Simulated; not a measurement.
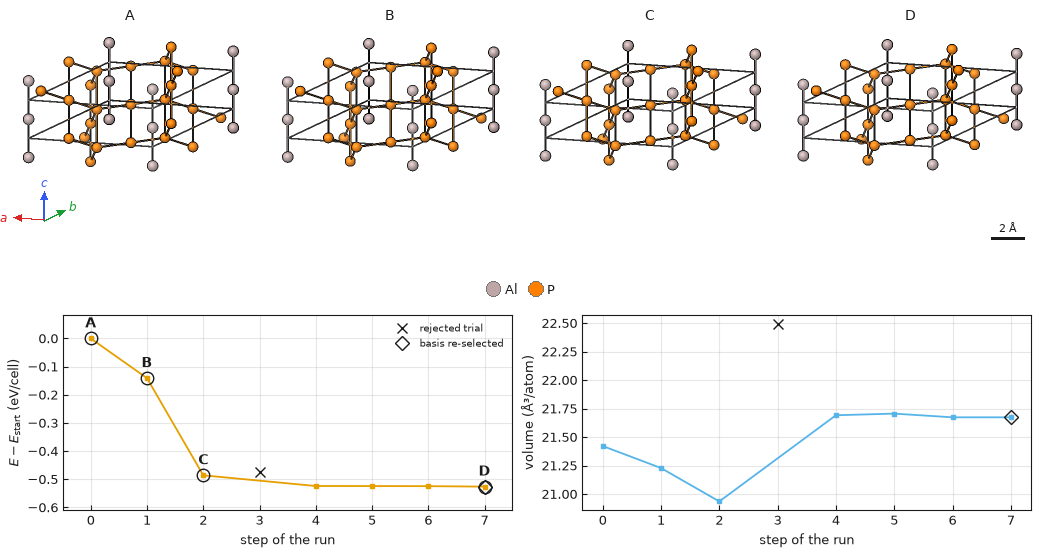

Frames of a relaxation of a crystal of AlP5 (a generated structure, set up in P6/mmm) (coarse preliminary run), marked on the history of the run. A ball-and-stick model of the cell of the calculation, seen from a free direction.

All numbers below come from DFT PBE, scalar-relativistic, plane waves, PAW.

Input file:
```yaml
crystal:
  lattice:
    - [7.6562855466, 0.0, 0.0]
    - [-3.8281427733, 6.630537782, 0.0]
    - [0.0, 0.0, 2.5318474462]
  atoms:
    - { symbol: Al, position: [0.0, 0.0, 0.5] }
    - { symbol: P, position: [0.5, 0.0, 0.5] }
    - { symbol: P, position: [0.0, 0.5, 0.5] }
    - { symbol: P, position: [0.5, 0.5, 0.5] }
    - { symbol: P, position: [0.3333333333, 0.6666666667, 0.5] }
    - { symbol: P, position: [0.6666666667, 0.3333333333, 0.5] }
basis:
  ecutwfc: 420
kpoints:
  mp_grid: { grid: [3, 3, 6] }
hamiltonian:
  xc: pbe
scf:
  occupations: { method: gaussian, width: 0.1 }
  lower_state_search: "off"
output:
  forces: true
  stress: true
  eigenvalues: true
relax:
  adjacent_minimum: "off"
  f_tol: 0.04
  max_steps: 70
  cell: { stress_tol: 0.4 }
```

Command:
```bash
dft run input.yaml --threads 1 --pin off --max-ram 2560MiB --backend cpu --events-out ev --progress --plain --runs-dir out
```

What happens along the run?

Over 5 accepted moves (7 points after the start) the energy falls by 0.526 eV per cell of the calculation. All forces vanish by symmetry, so only the cell relaxes. The pressure goes from −0.52 to 0.01 GPa. The line search rejected the trial step at point 3 of the run, counted from 0. At 1 point the geometry stayed and the basis and grid were re-selected for the new cell (energy shift of 1.6 meV per cell of the calculation at most each time). The atoms keep their places relative to the cell (all moves are under 0.005 Å). The volume changes by +1.2 %, with a = b 7.656 → 7.982 Å (+4.2 %), c 2.532 → 2.357 Å (−6.9 %). Among the contacts that change: P2–P2 2.532 → 2.357 Å, Al1–Al1 2.532 → 2.357 Å, P2–P5 2.210 → 2.304 Å. The space group stays P6/mmm (No. 191). Energy changes below include the shifts from bases selected anew. From step 0 to 1: volume −0.9 %, energy −0.141 eV per cell of the calculation. From step 1 to 2: volume −1.4 %, energy −0.345 eV per cell of the calculation. From step 2 to 7: volume +3.5 %, energy −40.1 meV per cell of the calculation.

| step | E − E(0), meV/atom | pressure, GPa | volume, Å³/atom | note |
| --- | --- | --- | --- | --- |
| 0 | 0.00 | -0.52 | 21.422 |  |
| 1 | -23.49 | 0.01 | 21.228 |  |
| 2 | -81.00 | 2.08 | 20.935 |  |
| 3 | -79.15 | -1.83 | 22.496 | rejected |
| 4 | -87.32 | 0.01 | 21.692 |  |
| 5 | -87.36 | -0.17 | 21.706 |  |
| 6 | -87.41 | -0.01 | 21.674 |  |
| 7 | -87.68 | 0.01 | 21.674 | same geometry, new basis |

Limits of the set-up: the k-point mesh may be coarse for a cell with partly filled bands.

Time and hardware: the PBE cell relaxation behind this (6 atoms in its input) took 86 s of wall time on one thread of Intel Xeon at 2.5 GHz (Skylake/Cascade Lake), with a peak memory of 0.38 GiB. The host was shared, so the time is rough. The program was a development build.
